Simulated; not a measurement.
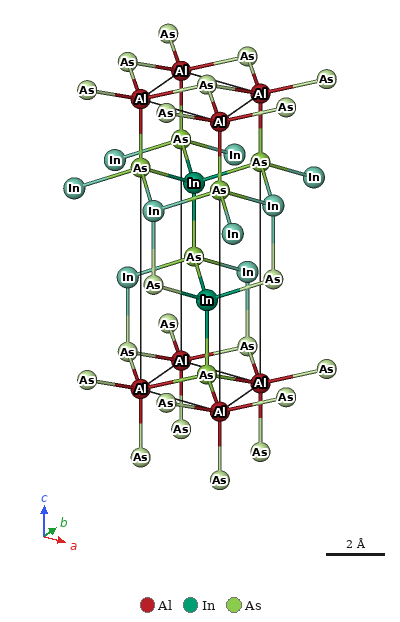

*The starting structure (ball-and-stick view of the cell of the calculation, seen slightly off an axis; neighbours outside the cell are drawn fainter). An atom can appear more than once, as a periodic image.*

**Geometry relaxation of AlIn$_{2}$As$_{3}$ (part 1 of 2)**

AlIn$_{2}$As$_{3}$ (P3m1, 6 atoms in the cell), computed with DFT PBE, scalar-relativistic, plane waves, PAW, no spin polarisation.

The structure was made by a generator, so it may or may not be a known phase.

Input:
```yaml
crystal:
  lattice:
    - [4.2628176885, -2.89e-08, 0.0]
    - [-2.1314088193, 3.6917084244, 0.0]
    - [0.0, 0.0, 10.462521]
  atoms:
    - { symbol: Al, position: [0.0, 0.0, 0.000129] }
    - { symbol: In, position: [0.3333333333, 0.6666666667, 0.672363] }
    - { symbol: In, position: [0.6666666667, 0.3333333333, 0.326249] }
    - { symbol: As, position: [0.0, 0.0, 0.763704] }
    - { symbol: As, position: [0.3333333333, 0.6666666667, 0.41785] }
    - { symbol: As, position: [0.6666666667, 0.3333333333, 0.069706] }
basis:
  ecutwfc: 420
kpoints:
  mp_grid: { grid: [12, 12, 4] }
hamiltonian:
  xc: pbe
scf:
  occupations: { method: fermi_dirac, width: 0.15 }
output:
  forces: true
  stress: true
  eigenvalues: true
relax:
  adjacent_minimum: "off"
  f_tol: 0.001
  max_steps: 60
  cell: { stress_tol: 0.01 }
```

Hardware: 4 threads of Arm Neoverse N1, 24 GiB of memory available, shared host.

Run as:
```bash
dft run input.yaml --threads 4 --pin off --max-ram 8192MiB --backend cpu --events-out ev --progress --plain --runs-dir out
```

The program's output:
```
band count auto-derived: 46 (N_el = 74.0; filled up to band 37; 45 by the electrons, moments and atoms)
Engine: dft, aarch64-unknown-linux-gnu
Pseudopotentials: kind: paw
Pseudopotential: Al, paw, valence charge 3, recommended cutoff 420 eV (normal), Al.paw
Pseudopotential: In, paw, valence charge 13, recommended cutoff 420 eV (normal), In.paw
Pseudopotential: As, paw, valence charge 15, recommended cutoff 420 eV (normal), As.paw
Functional definition: PBE
  parameter kappa = 0.804
  parameter beta = 0.06672455060314922
  exchange = pbe_x(kappa = kappa, mu = beta*pi^2/3)
  correlation = pbe_c(beta = beta)
Crystal: 6 atoms, lattice volume = 164.650 Å³
Basis set: ecut = 420 eV, 3197 PW (Γ), exchange–correlation on 60×60×144 points (8 copies of the dense FFT grid, shifted against one another)
Bands: 46, of which v1, the nominal top of the filled ones, is band 37 counted from 1 (36 counted from 0)
Symmetry: 6 space group operations
Space group: P3m1 (ITA 156), of the structure as read, at distance tolerance 5.5e-5 Å
k-points: 69 of 576 (time reversal used)
Non-local potential: Al, projectors of the file, l = 0: 2, l = 1: 2, l = 2: 1
Non-local potential: In, projectors of the file, l = 0: 2, l = 1: 2, l = 2: 2, l = 3: 2
Non-local potential: As, projectors of the file, l = 0: 2, l = 1: 2, l = 2: 3, l = 3: 1
PAW form: soft (Blöchl's): semilocal exchange-correlation on the pseudo side does not see the compensation charge
PAW one-centre angular grid: Al, 110 points (default); XC on 64 Gauss nodes
PAW one-centre angular grid: In, 590 points (default); XC on 64 Gauss nodes
PAW one-centre angular grid: As, 590 points (default); XC on 64 Gauss nodes
Initial density: superposition of atomic densities (neutral atoms: chi_scale 0, normalization atom), corrected by the library's trained network
Initial wavefunctions: pseudopotential atomic-orbital guess
Functional: x = pbe(κ = 0.804, μ = 0.2195149727645171), c = pbe(β = 0.06672455060314922)
SCF iter   1: F=—  HF=-26303.413708 eV  |F-HF|=—  |Δ(HF+E_count)|=         —  Δρ=2.49e-3  dr2=3.73e-2  ethr=1.77e-3  ⟨swp⟩=7.3  Hψ=12739  notcnv=0
preconditioner: auto → Resta (q_TF=auto, 2.388 Å⁻¹)  ε∞=3.2  [insulator: Δε(μ)=0.789 eV  Ē_g=12.921 eV  σ=0.150 eV  W_gap=0.87  n_scr=36 (ndim 8)  ℏωp=19.2 eV  f_vac=0.079  D(μ)=0.06/eV (n_scr^D=0)  ε∞_Penn≈3.2]
SCF iter   2: F=—  HF=-26303.403335 eV  |F-HF|=—  |Δ(HF+E_count)|=   1.04e-2  Δρ=1.21e-3  dr2=4.31e-3  ethr=5.04e-5  ⟨swp⟩=2.3  Hψ=5222  notcnv=0
SCF iter   3: F=—  HF=-26303.402571 eV  |F-HF|=—  |Δ(HF+E_count)|=   7.65e-4  Δρ=4.89e-4  dr2=8.86e-4  ethr=5.82e-6  ⟨swp⟩=2.6  Hψ=4317  notcnv=0
SCF iter   4: F=—  HF=-26303.402599 eV  |F-HF|=—  |Δ(HF+E_count)|=   2.80e-5  Δρ=1.80e-4  dr2=9.01e-5  ethr=1.20e-6  ⟨swp⟩=2.0  Hψ=5371  notcnv=0
SCF iter   5: F=—  HF=-26303.402616 eV  |F-HF|=—  |Δ(HF+E_count)|=   1.78e-5  Δρ=6.92e-5  dr2=1.54e-5  ethr=1.22e-7  ⟨swp⟩=2.0  Hψ=5381  notcnv=0
SCF iter   6: F=—  HF=-26303.402631 eV  |F-HF|=—  |Δ(HF+E_count)|=   1.43e-5  Δρ=2.37e-5  dr2=1.26e-6  ethr=2.08e-8  ⟨swp⟩=2.0  Hψ=5423  notcnv=0
SCF iter   7: F=—  HF=-26303.402633 eV  |F-HF|=—  |Δ(HF+E_count)|=   2.56e-6  Δρ=6.78e-6  dr2=1.02e-7  ethr=1.70e-9  ⟨swp⟩=2.0  Hψ=5437  notcnv=0
SCF iter   8: F=-26303.402633 eV  HF=-26303.402633 eV  |F-HF|=8.67e-9  |Δ(HF+E_count)|=   1.63e-7  Δρ=1.91e-6  dr2=7.24e-9  ethr=1.35e-10  ⟨swp⟩=5.9  Hψ=12349  notcnv=0
SCF 1 converged in 8 iterations: F = -26303.402633 eV  dr2 = 7.24e-9
  greatest PAW one-centre occupation: 0.999 electrons in one spin orbital (limit 2), on the As atom at site 4 (counted from 0), in its partial waves of l = 2
relax step   1: F+E_penalty+E_count = -26303.40263347 eV  Δ(F+E_penalty+E_count) = +0.000e0 eV  max|allowed force component| = 4.863e-3 eV/Å  Δτ_max = 0.0000 Å  P = +0.015 GPa  Ω = 164.650 Å³  (8 SCF iters, dr2 threshold 1.00e-7 eV, accepted)
Crystal: 6 atoms, lattice volume = 164.710 Å³
Initial density: handed on by an earlier stage of this run
Initial wavefunctions: those handed on with the density
iter 1 solved again at ethr=4.10e-9 eV; its pass at ethr=3.10e-3 eV (dr2=3.03e-6 eV) is discarded
SCF iter   1: F=—  HF=-26303.402657 eV  |F-HF|=—  |Δ(HF+E_count)|=         —  Δρ=3.70e-5  dr2=3.06e-6  ethr=4.10e-9  ⟨swp⟩=2.3  Hψ=13787  notcnv=0
preconditioner: auto → Resta (q_TF=auto, 2.388 Å⁻¹)  ε∞=3.2  [insulator: Δε(μ)=0.760 eV  Ē_g=12.885 eV  σ=0.150 eV  W_gap=0.85  n_scr=36 (ndim 8)  ℏωp=19.2 eV  f_vac=0.069  D(μ)=0.06/eV (n_scr^D=0)  ε∞_Penn≈3.2]
SCF iter   2: F=—  HF=-26303.402624 eV  |F-HF|=—  |Δ(HF+E_count)|=   3.39e-5  Δρ=1.87e-5  dr2=6.40e-7  ethr=4.10e-9  ⟨swp⟩=2.0  Hψ=3701  notcnv=0
SCF iter   3: F=—  HF=-26303.402623 eV  |F-HF|=—  |Δ(HF+E_count)|=   9.32e-8  Δρ=5.52e-6  dr2=9.11e-8  ethr=8.65e-10  ⟨swp⟩=2.0  Hψ=3660  notcnv=0
SCF iter   4: F=—  HF=-26303.402623 eV  |F-HF|=—  |Δ(HF+E_count)|=   7.19e-9  Δρ=1.48e-6  dr2=6.71e-9  ethr=1.23e-10  ⟨swp⟩=2.0  Hψ=5108  notcnv=0
SCF iter   5: F=-26303.402623 eV  HF=-26303.402623 eV  |F-HF|=6.00e-10  |Δ(HF+E_count)|=   3.23e-9  Δρ=6.54e-7  dr2=1.08e-9  ethr=2.00e-12  ⟨swp⟩=4.4  Hψ=11130  notcnv=0
SCF 2 converged in 5 iterations: F = -26303.402623 eV  dr2 = 1.08e-9
relax step   2: F+E_penalty+E_count = -26303.40262342 eV  Δ(F+E_penalty+E_count) = +1.005e-5 eV  max|allowed force component| = 2.812e-3 eV/Å  Δτ_max = 0.0007 Å  P = -0.007 GPa  Ω = 164.710 Å³  energy of the carried Pulay correction = -1.186e-5 eV  (5 SCF iters, dr2 threshold 1.48e-9 eV, accepted)
Crystal: 6 atoms, lattice volume = 164.695 Å³
iter 1 solved again at ethr=1.07e-9 eV; its pass at ethr=3.10e-3 eV (dr2=7.90e-7 eV) is discarded
SCF iter   1: F=—  HF=-26303.402661 eV  |F-HF|=—  |Δ(HF+E_count)|=         —  Δρ=2.26e-5  dr2=8.04e-7  ethr=1.07e-9  ⟨swp⟩=3.0  Hψ=13961  notcnv=0
preconditioner: auto → Resta (q_TF=auto, 2.388 Å⁻¹)  ε∞=3.2  [insulator: Δε(μ)=0.760 eV  Ē_g=12.886 eV  σ=0.150 eV  W_gap=0.85  n_scr=36 (ndim 8)  ℏωp=19.2 eV  f_vac=0.068  D(μ)=0.06/eV (n_scr^D=0)  ε∞_Penn≈3.2]
SCF iter   2: F=—  HF=-26303.402628 eV  |F-HF|=—  |Δ(HF+E_count)|=   3.31e-5  Δρ=1.16e-5  dr2=2.06e-7  ethr=1.07e-9  ⟨swp⟩=2.0  Hψ=4281  notcnv=0
SCF iter   3: F=—  HF=-26303.402628 eV  |F-HF|=—  |Δ(HF+E_count)|=   4.70e-8  Δρ=2.79e-6  dr2=2.96e-8  ethr=2.79e-10  ⟨swp⟩=2.0  Hψ=3719  notcnv=0
SCF iter   4: F=—  HF=-26303.402628 eV  |F-HF|=—  |Δ(HF+E_count)|=   4.65e-9  Δρ=7.51e-7  dr2=1.55e-9  ethr=4.00e-11  ⟨swp⟩=2.8  Hψ=5783  notcnv=0
SCF iter   5: F=-26303.402628 eV  HF=-26303.402628 eV  |F-HF|=5.82e-11  |Δ(HF+E_count)|=  2.55e-10  Δρ=3.22e-7  dr2=2.80e-10  ethr=1.00e-12  ⟨swp⟩=4.0  Hψ=10428  notcnv=0
SCF 3 converged in 5 iterations: F = -26303.402628 eV  dr2 = 2.80e-10
relax step   3: F+E_penalty+E_count = -26303.40262833 eV  Δ(F+E_penalty+E_count) = -4.910e-6 eV  max|allowed force component| = 2.525e-4 eV/Å  Δτ_max = 0.0004 Å  P = -0.000 GPa  Ω = 164.695 Å³  energy of the carried Pulay correction = -8.804e-6 eV  (5 SCF iters, dr2 threshold 4.94e-10 eV, accepted)
Initial wavefunctions: pseudopotential atomic-orbital guess (no wavefunctions were taken with the density)
iter 1 solved again at ethr=5.57e-7 eV; its pass at ethr=3.10e-3 eV (dr2=4.12e-4 eV) is discarded
SCF iter   1: F=—  HF=-26303.402671 eV  |F-HF|=—  |Δ(HF+E_count)|=         —  Δρ=2.00e-6  dr2=4.28e-9  ethr=5.57e-7  ⟨swp⟩=2.3  Hψ=19284  notcnv=0
eigensolver tolerance schedule: the retry pair's looser diagonalisation over-reported the residual by 96389.37 of it (diagonalisation noise at an unbounded share of the residual, at the tolerance the schedule requests for it); recorded, not acted on — ethr = c·dr2/N_el stays at c = 1.0e-1
preconditioner: auto → Resta (q_TF=auto, 2.388 Å⁻¹)  ε∞=3.2  [insulator: Δε(μ)=0.761 eV  Ē_g=12.886 eV  σ=0.150 eV  W_gap=0.85  n_scr=36 (ndim 8)  ℏωp=19.2 eV  f_vac=0.068  D(μ)=0.06/eV (n_scr^D=0)  ε∞_Penn≈3.2]
SCF iter   2: F=—  HF=-26303.402638 eV  |F-HF|=—  |Δ(HF+E_count)|=   3.31e-5  Δρ=8.62e-7  dr2=1.40e-9  ethr=5.78e-12  ⟨swp⟩=4.1  Hψ=8175  notcnv=0
SCF iter   3: F=—  HF=-26303.402638 eV  |F-HF|=—  |Δ(HF+E_count)|=  1.75e-10  Δρ=5.16e-7  dr2=3.68e-10  ethr=1.89e-12  ⟨swp⟩=1.7  Hψ=3265  notcnv=0
SCF iter   4: F=—  HF=-26303.402638 eV  |F-HF|=—  |Δ(HF+E_count)|=  5.09e-11  Δρ=2.19e-7  dr2=8.24e-11  ethr=1.00e-12  ⟨swp⟩=1.0  Hψ=3174  notcnv=0
SCF iter   5: F=—  HF=-26303.402638 eV  |F-HF|=—  |Δ(HF+E_count)|=  2.91e-11  Δρ=3.53e-8  dr2=4.10e-12  ethr=1.00e-12  ⟨swp⟩=1.0  Hψ=3175  notcnv=0
SCF iter   6: F=-26303.402638 eV  HF=-26303.402638 eV  |F-HF|=3.64e-12  |Δ(HF+E_count)|=  7.28e-12  Δρ=3.50e-8  dr2=1.77e-12  ethr=1.00e-12  ⟨swp⟩=5.8  Hψ=12515  notcnv=0
SCF 4 converged in 6 iterations: F = -26303.402638 eV  dr2 = 1.77e-12
relax step   4: F+E_penalty+E_count = -26303.40263764 eV  Δ(F+E_penalty+E_count) = -9.316e-6 eV  max|allowed force component| = 2.504e-4 eV/Å  Δτ_max = 0.0000 Å  P = -0.000 GPa  Ω = 164.695 Å³  stress off target by 9.38e-4 GPa  SCF on the basis re-selected at this cell (its energy is not comparable with the rows above)  (6 SCF iters)
```

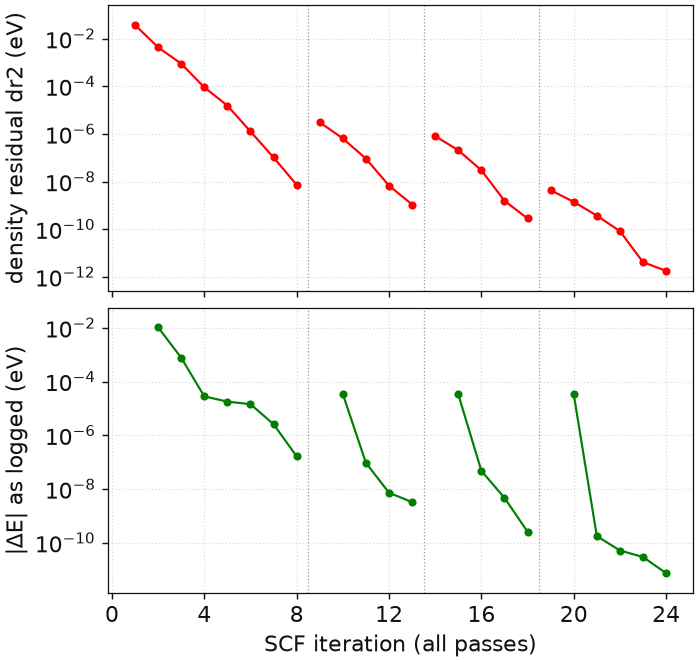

*Convergence of the self-consistent field: density residual dr2 and size of the energy change against the SCF iteration. The dotted lines part the SCF passes of the relaxation: geometry steps, rejected trials and re-solves on a re-selected basis.*

The passes take 8, 5, 5 and 6 iterations.

The PBE cell relaxation behind this (6 atoms in its input) took 91 s on 4 threads of Arm Neoverse N1. The machine was shared, so the time is rough. The program was a development build.
